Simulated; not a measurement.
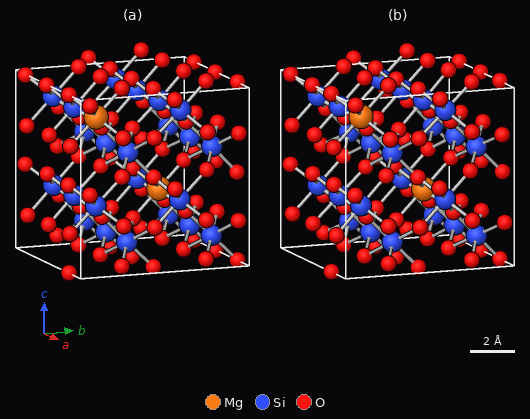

The structure of a defect cell of composition Mg2Si22O48 before (left) and after (right) a relaxation, at one scale.

The picture is a ball-and-stick view of the cell of the calculation, reduced to other axes (origin shifted), seen slightly off an axis. Lengths and directions refer to the drawn axes.

Level of theory: DFT, PBEsol, PAW, plane waves. (plane-wave cutoff 420 eV; k-point mesh 1 × 1 × 1; mesh shifted by (0.25, 0.25, 0.25); collinear spin; atoms relaxed in a fixed cell; force threshold 0.03 eV/Å; at most 80 steps)

**Describe what moved and what it gained.**

The energy falls by 4.938 eV per cell of the calculation in 4 geometry steps. The largest force component goes from 4.4 to 0.013 eV/Å. The atom that moves furthest is an O atom (0.19 Å roughly along [−2 −1 1]). By element the largest moves are O 0.19 Å, Si 0.05 Å, Mg 0.04 Å. The cell stays as it was. Near-neighbour distances that change, for instance: Mg–O 1.714 → 1.926 Å, Mg–O 1.742 → 1.931 Å, Mg–O 1.767 → 1.926 Å, Mg–O 1.787 → 1.931 Å. Bond angles that change, for instance: Si–O–Si 129.3° → 140.9°, Si–O–Si 128.5° → 139.9°, O–Si–O 81.3° → 91.5°. Cost: 4.4 s on 1 × NVIDIA GB200 with 8 threads of Arm Neoverse-V2, peak memory 1.7 GiB.

Limits of the set-up: the periodic images lie only 8.0 Å apart, so the values are limited by the cell's size.
